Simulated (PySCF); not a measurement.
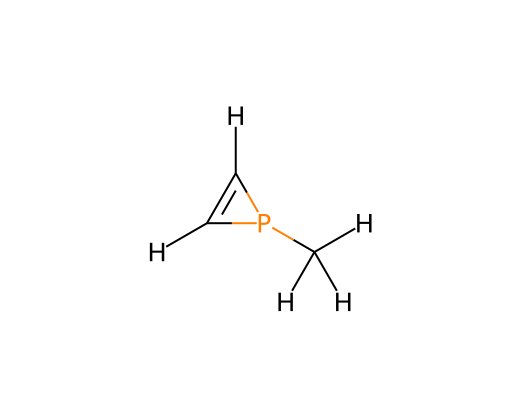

Computed geometry: GFN2-xTB optimisation. No frequency run is at hand to confirm it as a minimum. Method: PBE0/def2-SVPD, gas phase (PySCF 2.14.0). Excitations: vertical, linear response.

Computed properties:

The species is C3H5P (`CP1C=C1`).
- dipole moment: 1.45 D
- HOMO energy (Kohn–Sham orbital): −6.61 eV
- LUMO energy (Kohn–Sham orbital): −0.39 eV
- HOMO–LUMO gap: 6.22 eV
- mean static polarisability: 58.2 bohr³
- lowest vertical singlet excitation: 4.89 eV
- its oscillator strength: 0.003
- brightest of the 8 lowest singlets: 7.32 eV
- its oscillator strength: 0.19

The geometry is semi-empirical. Around P such bond lengths and angles can be off by a tenth of an ångström or more and by several degrees, and values that hang on the shape move with them.

Run time: the TDDFT PBE0/def2-SVPD run behind this (9 atoms in its input) needed 5.5 s on one thread of Arm Neoverse V2, with a peak memory of 0.51 GiB. The host was shared with other jobs, which can slow a run.
